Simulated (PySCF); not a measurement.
## Excited-state calculation of C₆H₁₀N₂

The run: excited-state calculation of C₆H₁₀N₂. Method and program: TDA PBE0/6-311G**, vertical, gas phase, core orbitals frozen in the response (PySCF 2.14.0).

The geometry comes from this level: GFN2-xTB. It belongs to a series of runs on one base structure; here: PBE0/6-311G**; 12 states, TDA; level_shift 0.3.

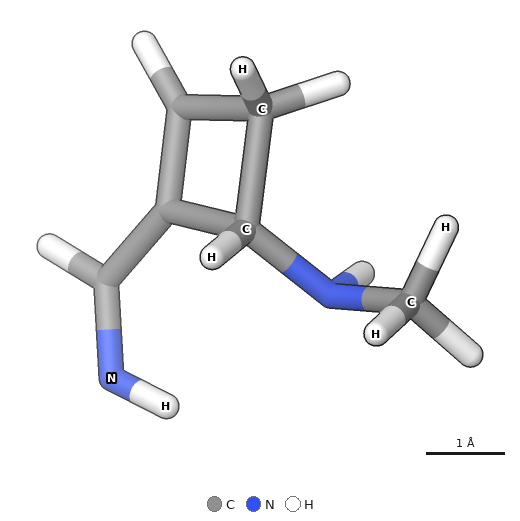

Figure 1. The input geometry (stick view, seen at a tilt). Bond lengths as drawn: C–C 1.34 to 1.57 Å, C–H 1.08 to 1.10 Å, C–N 1.26 to 1.45 Å and H–N 1.02 Å.

### Key numbers

```json
{"quantity": "outcome", "value": "converged"}
{"quantity": "total energy", "value": "−343.754477 hartree"}
{"quantity": "HOMO", "value": "−6.46 eV"}
{"quantity": "LUMO", "value": "−1.11 eV"}
{"quantity": "dipole moment", "value": "3.59 D"}
{"quantity": "mean polarisability", "value": "79.21 a.u."}
{"quantity": "lowest excitation", "value": "4.04 eV"}
{"quantity": "hardware", "value": "1 CPU thread, shared host"}
{"quantity": "wall time", "value": "32 s"}
{"quantity": "peak memory", "value": "0.88 GiB"}
```

### Notes

Settings chosen away from the usual ones: PBE0/6-311G**; 12 states, TDA; level_shift 0.3.

### Input
```
{"job": {"kind": "uv", "xc": "PBE0", "basis": "6-311G**", "nstates": 12, "ntriplets": 0, "tda": true, "scf": {"level_shift": 0.3}}, "charge": 0, "multiplicity": 1}
C     -2.265941     0.913398     0.051002
N     -0.890370     0.736377    -0.370660
C     -0.075211     0.022869     0.572325
C     -0.268190    -1.524751     0.767093
C      1.154574    -1.647407     0.311467
C      1.326235    -0.331638     0.106886
C      2.397663     0.501249    -0.388476
N      2.343079     1.737487    -0.639041
H     -2.797303    -0.030735     0.236087
H     -2.798990     1.469616    -0.717824
H     -2.274055     1.497454     0.971664
H     -0.854424     0.278188    -1.276862
H     -0.096250     0.567766     1.521839
H     -0.472300    -1.855444     1.785076
H     -0.999664    -1.969896     0.092631
H      1.789341    -2.508558     0.203470
H      3.347240     0.001093    -0.570824
H      1.425806     2.149249    -0.461789
```

The first line tells a small driver script what to run in PySCF; the rest is the geometry in Å.

Run as:
```bash
OMP_NUM_THREADS=1 python <driver script> task.json out
```

### Output
```
final grid: 142952 points
cycle   1  E = -343.6733860202  dE =  1.221e+00  |g| = 5.367e-01  |ddm| = 3.442e+00
cycle   2  E = -343.7147501196  dE = -4.136e-02  |g| = 4.522e-01  |ddm| = 8.577e-01
cycle   3  E = -343.7519302322  dE = -3.718e-02  |g| = 1.006e-01  |ddm| = 2.449e-01
cycle   4  E = -343.7542459358  dE = -2.316e-03  |g| = 2.720e-02  |ddm| = 1.248e-01
cycle   5  E = -343.7544499797  dE = -2.040e-04  |g| = 8.001e-03  |ddm| = 4.685e-02
cycle   6  E = -343.7544715851  dE = -2.161e-05  |g| = 2.761e-03  |ddm| = 1.447e-02
cycle   7  E = -343.7544756458  dE = -4.061e-06  |g| = 1.182e-03  |ddm| = 5.514e-03
cycle   8  E = -343.7544766747  dE = -1.029e-06  |g| = 5.538e-04  |ddm| = 2.704e-03
cycle   9  E = -343.7544769611  dE = -2.864e-07  |g| = 2.742e-04  |ddm| = 1.473e-03
cycle  10  E = -343.7544770435  dE = -8.238e-08  |g| = 1.402e-04  |ddm| = 7.561e-04
cycle  11  E = -343.7544770669  dE = -2.342e-08  |g| = 7.173e-05  |ddm| = 4.052e-04
cycle  12  E = -343.7544770736  dE = -6.680e-09  |g| = 3.716e-05  |ddm| = 2.030e-04
cycle  13  E = -343.7544770755  dE = -1.980e-09  |g| = 2.201e-05  |ddm| = 1.119e-04
cycle  14  E = -343.7544770762  dE = -6.262e-10  |g| = 1.296e-05  |ddm| = 5.937e-05
level shift removed, Fock matrix diagonalised once more
converged SCF energy = -343.7544770762

Static polarisability (au): isotropic 79.214, principal 54.344 84.570 98.727

Singlet excitations
state   eV       nm        f      main configurations
  1   4.0398    306.9   0.00210   H->L 0.91, H-2->L 0.09
  2   4.7171    262.8   0.00279   H-2->L 0.89, H->L 0.09
  3   6.2714    197.7   0.13767   H->L+1 0.68, H-1->L 0.25
  4   6.3819    194.3   0.40534   H-1->L 0.61, H->L+1 0.27
  5   6.5682    188.8   0.01568   H-3->L 0.94
  6   7.0269    176.4   0.02320   H->L+2 0.84, H->L+3 0.09
  7   7.2456    171.1   0.01629   H->L+3 0.48, H->L+4 0.32, H-2->L+1 0.09
  8   7.3888    167.8   0.01090   H-1->L+1 0.85, H-4->L 0.08
  9   7.4612    166.2   0.01426   H-2->L+1 0.40, H->L+3 0.17, H->L+2 0.10
 10   7.5742    163.7   0.02623   H->L+4 0.35, H-2->L+1 0.23, H->L+5 0.11
 11   7.6443    162.2   0.00237   H-5->L 0.37, H-4->L 0.23, H->L+4 0.18
 12   7.8419    158.1   0.06375   H->L+5 0.42, H->L+6 0.27
```

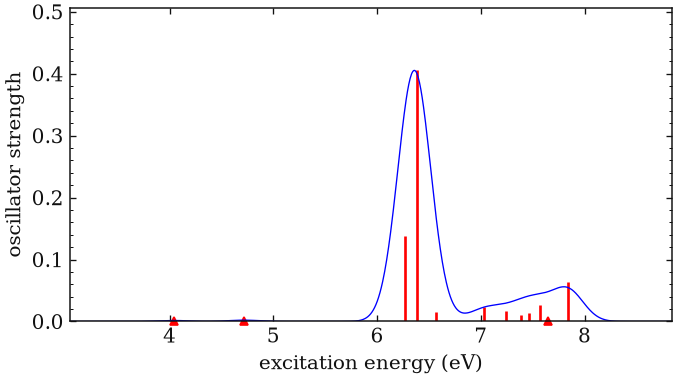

Figure 2. Computed excitations as sticks (degenerate states added up, dark ones marked on the axis), with a Gaussian envelope of 0.35 eV full width at half maximum, scaled to the tallest. Of the 12 states the lowest lies at 4.04 eV (f = 0.002); the strongest line is at 6.38 eV, or 194 nm (f = 0.405).

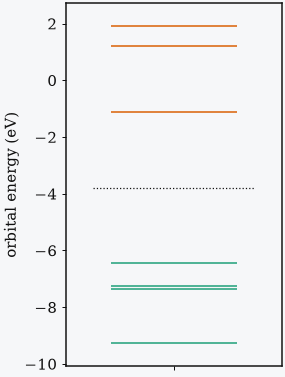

Figure 3. Orbital energies near the frontier; the dotted line parts filled from empty levels, and levels within 0.02 eV of each other stand side by side. Highest filled −6.46 eV, lowest empty −1.11 eV, 5.35 eV apart.

Hardware: one thread of Arm Neoverse V2. The machine was shared with other jobs.
